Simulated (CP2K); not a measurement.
# C4H10S (2-methyl-2-propanethiol) at MNDOD

Aim: the energy change on altering one bond length of C4H10S (2-methyl-2-propanethiol) at MNDOD, from 2 runs. 

Program for the calculation: CP2K 2026.2.

4 further runs of the same task are left out: 3 that didn't finish, 1 set aside as unsound or not needed.

**1. The molecule**

The species is C4H10S (15 atoms), meant as a singlet with charge 0. SMILES: `CC(C)(C)S`. Geometry: relaxed at GFN2-xTB. This is one conformer, not always the lowest.

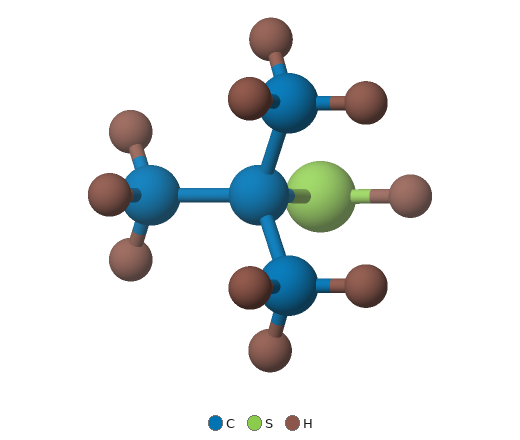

Viewed from a chosen angle; carbon blue, sulfur green, hydrogen brown.

**2. Energy and forces at MNDOD**

mol.inp

```
&GLOBAL
 PROJECT_NAME mol
 RUN_TYPE ENERGY_FORCE
 PRINT_LEVEL MEDIUM
&END GLOBAL

&FORCE_EVAL
 METHOD Quickstep
 &DFT
  &QS
   METHOD MNDOD
   EPS_DEFAULT 1.0E-10
   &SE
    &COULOMB
     CUTOFF [angstrom] 50
     RC_RANGE [angstrom] 0
    &END COULOMB
    &EXCHANGE
     CUTOFF [angstrom] 50
     RC_RANGE [angstrom] 0
    &END EXCHANGE
   &END SE
  &END QS
  &POISSON
   PERIODIC NONE
   POISSON_SOLVER ANALYTIC
  &END POISSON
  &SCF
   SCF_GUESS ATOMIC
   EPS_SCF 1.0E-07
   MAX_SCF 150
   ADDED_MOS 2
   &DIAGONALIZATION
    ALGORITHM STANDARD
   &END DIAGONALIZATION
   &MIXING
    METHOD DIRECT_P_MIXING
    ALPHA 0.4
   &END MIXING
  &END SCF
  &PRINT
   &MOMENTS
    PERIODIC F
    REFERENCE COM
    MAX_MOMENT 1
   &END MOMENTS
   &MO ON
    ENERGIES T
    OCCUPATION_NUMBERS T
    NDIGITS 6
    &EACH
     QS_SCF 0
    &END EACH
    ADD_LAST NUMERIC
   &END MO
   &HIRSHFELD OFF
   &END HIRSHFELD
  &END PRINT
 &END DFT
 &SUBSYS
  &CELL
   ABC 12 11.8 12
   PERIODIC NONE
  &END CELL
  &COORD
   UNIT bohr
   C     -2.4522976     0.5287643     1.0583789
   C      0.2212302     0.3060789     0.0167997
   C      2.0081364    -0.7852001     1.9927918
   C      0.2781299    -1.2586710    -2.3973255
   S      1.4230205     3.5267770    -0.6991609
   H     -2.4767129     1.7283435     2.7271205
   H     -3.7234975     1.3365277    -0.3434577
   H     -3.1578457    -1.3330884     1.5776945
   H      2.0181897     0.3903985     3.6795991
   H      3.9249234    -0.8769274     1.2553262
   H      1.4102459    -2.6823906     2.5148286
   H     -0.3119560    -3.1883837    -1.9943981
   H      2.1783062    -1.3053850    -3.1801445
   H     -0.9914448    -0.4736976    -3.8131272
   H     -0.3484088     4.0868729    -2.3949066
  &END COORD
  &TOPOLOGY
   &CENTER_COORDINATES
   &END CENTER_COORDINATES
  &END TOPOLOGY
 &END SUBSYS
 &PRINT
  &FORCES ON
  &END FORCES
 &END PRINT
&END FORCE_EVAL
```

On the command line:

```
OMP_NUM_THREADS=1 cp2k.psmp -i mol.inp -o mol.out
```

What it wrote:

```text
CP2K| version string:                                       CP2K version 2026.2
[...]
 GLOBAL| Method name                                                        CP2K
[...]
 GLOBAL| Run type                                                   ENERGY_FORCE
[...]
                             - Atoms:                                         15
[...]
                             - Spherical basis functions:                     35
[...]
 Number of electrons:                                                         32
[...]
     1 P_Mix/Diag. 0.40E+00    0.0     0.79313861       -21.6478077968 -2.16E+01
[...]
    18 DIIS/Diag.  0.53E-07    0.0     0.00000004       -30.9457414641 -4.26E-13
  *** SCF run converged in    18 steps ***
  Core-core repulsion energy [eV]:                           2615.79797707503894
  Core Hamiltonian energy [eV]:                             -1274.55856062338216
  Two-electron integral energy [eV]:                        -4366.63173231549627
  Electronic energy [eV]:                                   -3457.87442678113030
  Total energy [eV]:                                         -842.07644970609158
  Atomic reference energy [eV]:                               841.85878878944118
  Heat of formation [kcal/mol]:                                -5.01938037723724
[...]
 SE_DIPOLE| Moment [Debye]          0.87177359       1.06535367       0.13955811
 SE_DIPOLE| Derivative [a.u.]       0.00000000       0.00000000       0.00000000
 ENERGY| Total FORCE_EVAL ( QS ) energy [hartree]            -30.945741464126336
 FORCES| Atomic forces [hartree/bohr]
 FORCES|   Atom     x               y               z               |f|
 FORCES|      1 -2.08594738E-03  5.43417158E-05  7.40846914E-04   2.21426819E-03
 FORCES|      2  1.53111255E-02  3.03445328E-02 -3.40757397E-03   3.41589343E-02
 FORCES|      3  1.87971655E-03 -1.08576483E-04  1.68320601E-03   2.52553076E-03
 FORCES|      4  1.16806828E-04 -1.44549397E-03 -1.90682707E-03   2.39563898E-03
 FORCES|      5 -8.14574255E-03 -1.09222734E-02 -7.96008859E-04   1.36485460E-02
 FORCES|      6 -5.07703834E-03  1.00436842E-02  1.60547497E-02   1.96062974E-02
 FORCES|      7 -1.45762281E-02  6.26970947E-03 -9.55064844E-03   1.85200045E-02
 FORCES|      8 -1.01299292E-02 -1.43802006E-02  5.75454682E-03   1.85073078E-02
 FORCES|      9  2.78056982E-03  7.23551634E-03  1.80465231E-02   1.96408060E-02
 FORCES|     10  1.91991974E-02 -3.60982117E-03 -2.75044646E-03   1.97282778E-02
 FORCES|     11 -1.81291763E-03 -1.70485512E-02  7.45450787E-03   1.86951720E-02
 FORCES|     12 -4.76401659E-03 -1.78382997E-02 -9.03154710E-04   1.84855748E-02
 FORCES|     13  1.58829937E-02 -3.61218162E-03 -1.07181739E-02   1.94986307E-02
[...]
```

Wall time 0.46 s (1 thread of Arm Neoverse N1, shared host); peak memory 0.14 GiB.

**3. The distorted shape**

qs.inp

```
&GLOBAL
 PROJECT qs
 RUN_TYPE ENERGY_FORCE
 PRINT_LEVEL MEDIUM
&END

&FORCE_EVAL
 METHOD Quickstep
 &DFT
  &QS
   METHOD MNDOD
   EPS_DEFAULT 1.0E-10
   &SE
    &COULOMB
     CUTOFF [angstrom] 50
     RC_RANGE [angstrom] 0
    &END
    &EXCHANGE
     CUTOFF [angstrom] 50
     RC_RANGE [angstrom] 0
    &END
   &END
  &END
  &POISSON
   PERIODIC NONE
   POISSON_SOLVER ANALYTIC
  &END
  &SCF
   SCF_GUESS ATOMIC
   EPS_SCF 1.0E-07
   MAX_SCF 150
   ADDED_MOS 2
   &DIAGONALIZATION
    ALGORITHM STANDARD
   &END
   &MIXING
    METHOD DIRECT_P_MIXING
    ALPHA 0.4
   &END
  &END
  &PRINT
   &MOMENTS
    PERIODIC F
    REFERENCE COM
    MAX_MOMENT 1
   &END
   &MO ON
    ENERGIES T
    OCCUPATION_NUMBERS T
    NDIGITS 6
    &EACH
     QS_SCF 0
    &END
    ADD_LAST NUMERIC
   &END
   &HIRSHFELD OFF
   &END
  &END
 &END
 &SUBSYS
  &CELL
   ABC 12.2 11.8 12
   PERIODIC NONE
  &END
  &COORD
   UNIT bohr
   C     -2.1980349     0.3671965     1.3387708
   C      0.4754929     0.1445111     0.2971916
   C      2.2623990    -0.9467679     2.2731837
   C      0.5323925    -1.4202388    -2.1169336
   S      1.6772831     3.3652092    -0.4187690
   H     -2.2224502     1.5667757     3.0075124
   H     -3.7234975     1.3365277    -0.3434577
   H     -2.9035831    -1.4946562     1.8580864
   H      2.2724524     0.2288307     3.9599910
   H      4.1791860    -1.0384952     1.5357181
   H      1.6645086    -2.8439584     2.7952205
   H     -0.0576933    -3.3499515    -1.7140062
   H      2.4325689    -1.4669528    -2.8997526
   H     -0.7371822    -0.6352655    -3.5327353
   H     -0.0941462     3.9253051    -2.1145147
  &END
  &TOPOLOGY
   &CENTER_COORDINATES
   &END
  &END
 &END
 &PRINT
  &FORCES ON
  &END
 &END
&END
```

On the command line:

```
OMP_NUM_THREADS=1 cp2k.psmp -i qs.inp -o qs.out
```

What it wrote:

```text
CP2K| version string:                                       CP2K version 2026.2
[...]
 GLOBAL| Method name                                                        CP2K
[...]
 GLOBAL| Run type                                                   ENERGY_FORCE
[...]
                             - Atoms:                                         15
[...]
                             - Spherical basis functions:                     35
[...]
 Number of electrons:                                                         32
[...]
     1 P_Mix/Diag. 0.40E+00    0.0     0.79318596       -21.7360667975 -2.17E+01
[...]
    18 DIIS/Diag.  0.83E-07    0.0     0.00000010       -30.9264488556 -7.46E-13
  *** SCF run converged in    18 steps ***
  Core-core repulsion energy [eV]:                           2605.10626678155950
  Core Hamiltonian energy [eV]:                             -1272.34863573769121
  Two-electron integral energy [eV]:                        -4348.61820434904621
  Electronic energy [eV]:                                   -3446.65773791221409
  Total energy [eV]:                                         -841.55147113065459
  Atomic reference energy [eV]:                               841.85878878944118
  Heat of formation [kcal/mol]:                                 7.08691413152884
[...]
 SE_DIPOLE| Moment [Debye]          0.78503945       1.10990873       0.06235572
 SE_DIPOLE| Derivative [a.u.]       0.00000000       0.00000000       0.00000000
 ENERGY| Total FORCE_EVAL ( QS ) energy [hartree]            -30.926448855628394
 FORCES| Atomic forces [hartree/bohr]
 FORCES|   Atom     x               y               z               |f|
 FORCES|      1 -5.64517587E-02  3.52824877E-02 -6.08033418E-02   9.01593111E-02
 FORCES|      2  8.04627344E-03  3.28378173E-02 -5.59493526E-03   3.42690540E-02
 FORCES|      3  1.43035926E-03 -1.33378053E-04  1.99840701E-03   2.46116800E-03
 FORCES|      4 -1.20885552E-04 -1.28902147E-03 -1.74017257E-03   2.16896063E-03
 FORCES|      5 -8.83943064E-03 -1.13821690E-02 -6.31267364E-04   1.44252488E-02
 FORCES|      6 -8.79750696E-03  1.06807336E-02  9.13683237E-03   1.65817944E-02
 FORCES|      7  5.48716672E-02 -3.71185605E-02  6.53750210E-02   9.30729862E-02
 FORCES|      8 -1.27899737E-02 -9.05142673E-03  6.11135558E-04   1.56807283E-02
 FORCES|      9  2.79287104E-03  7.23793850E-03  1.80680740E-02   1.96632444E-02
 FORCES|     10  1.91072123E-02 -3.56819360E-03 -2.80827166E-03   1.96393472E-02
 FORCES|     11 -1.80440363E-03 -1.70669294E-02  7.46638124E-03   1.87158436E-02
 FORCES|     12 -4.78644902E-03 -1.78091867E-02 -8.70216044E-04   1.84617036E-02
 FORCES|     13  1.58988018E-02 -3.62360048E-03 -1.07144470E-02   1.95115800E-02
[...]
```

It took 0.44 s on 1 thread of Arm Neoverse N1, shared host; peak memory 0.14 GiB.

**4. Summary of results**

Level: MNDOD.

| quantity | value |
| --- | --- |
| first shape: total energy | -30.94574 Eh |
| first shape: dipole moment | 1.38 D |
| first shape: HOMO energy | -8.86 eV |
| first shape: LUMO energy | 1.70 eV |
| first shape: HOMO–LUMO gap | 10.56 eV |
| first shape: heat of formation at this unrelaxed shape | -5.0 kcal/mol |
| first shape: largest force on an atom | 1.757 eV/Å |
| distorted shape: total energy | -30.92645 Eh |
| distorted shape: dipole moment | 1.36 D |
| distorted shape: HOMO energy | -8.86 eV |
| distorted shape: LUMO energy | 1.68 eV |
| distorted shape: HOMO–LUMO gap | 10.54 eV |
| distorted shape: heat of formation at this unrelaxed shape | 7.1 kcal/mol |
| distorted shape: largest force on an atom | 4.786 eV/Å |
| energy change with the C1–H7 bond stretched from 1.089 to 1.307 Å | 0.525 eV |

**Reading.** With the C1–H7 bond stretched from 1.089 to 1.307 Å the energy rises by 0.52 eV (12.1 kcal/mol). The first shape isn't relaxed at this level, so the change isn't measured from a minimum. The largest force (first shape) is 1.76 eV/Å: the shape isn't a stationary point for this species at this level.
